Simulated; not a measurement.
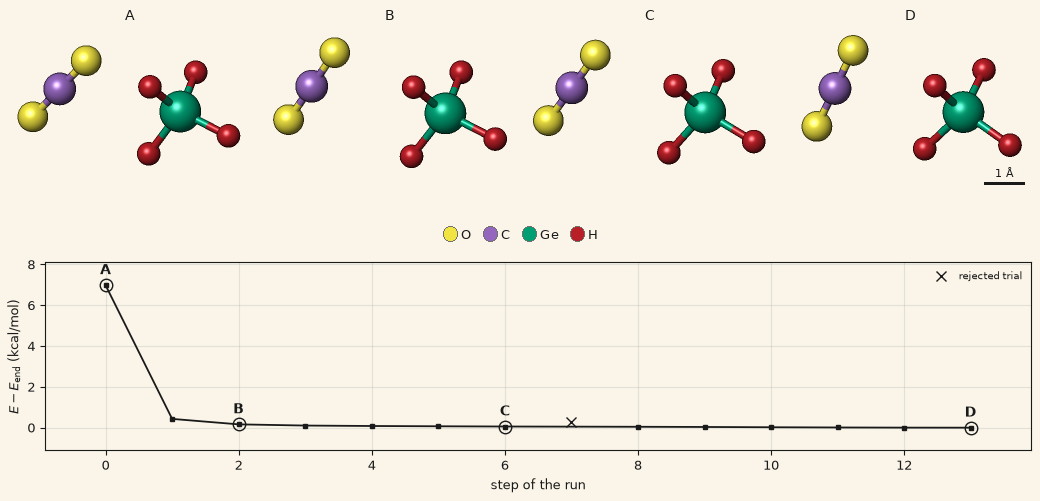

Frames of a relaxation of CH4GeO2 (coarse preliminary run), marked on the history of the run. A ball-and-stick model, seen from a free direction.

Theory: RKS PBE-D4/def2-SVP.

Input file:
```yaml
crystal:
  periodic: [false, false, false]
  atoms:
    - {symbol: O, position_ang: [-0.260600, -0.471500, -3.071900]}
    - {symbol: C, position_ang: [-0.009700, 0.261000, -2.231400]}
    - {symbol: O, position_ang: [0.239300, 1.003800, -1.396700]}
    - {symbol: Ge, position_ang: [0.009400, -0.146100, 1.331200]}
    - {symbol: H, position_ang: [-0.064100, -0.707700, 2.707100]}
    - {symbol: H, position_ang: [1.409100, 0.242700, 1.044900]}
    - {symbol: H, position_ang: [-0.895100, 1.020900, 1.236000]}
    - {symbol: H, position_ang: [-0.428400, -1.203200, 0.380800]}
basis:
  gaussian: {orbitals: def2-SVP}
hamiltonian: {xc: pbe, dispersion: d4}
relax: {f_tol: 0.03, max_steps: 250}
```

Command:
```bash
dft run in.yaml --threads 4 --pin off --events-out ev --progress --plain --max-ram 9574MiB
```

### What happens along the run?

The largest move after the best rigid fit is that of O3, 0.45 Å. Largest moves by element: O 0.45 Å, H 0.24 Å, C 0.13 Å, Ge 0.09 Å. Near-neighbour distances that change, for instance: Ge4–H6 1.481 → 1.547 Å, Ge4–H5 1.488 → 1.549 Å, O1–C2 1.143 → 1.174 Å, C2–O3 1.145 → 1.175 Å. Over 12 accepted moves (13 points after the start) the energy falls by 6.98 kcal/mol. The largest force component goes from 2.6 to 0.026 eV/Å. The line search rejected the trial step at point 7 of the run, counted from 0. The forces were under the threshold at step 6 (counted from 0), but the run went on from there. Cost: 10 s on 4 threads of Arm Neoverse V2, on a shared host. From step 0 to 2: O3 moves most (0.38 Å), energy −6.82 kcal/mol. From step 2 to 6: H8 moves most (0.12 Å), energy −0.11 kcal/mol. From step 6 to 13: O1 moves most (0.30 Å), energy −0.06 kcal/mol.

Limits of the set-up: the start holds two separate molecules, 2.8 Å apart at their closest, whose relative position is a soft coordinate.
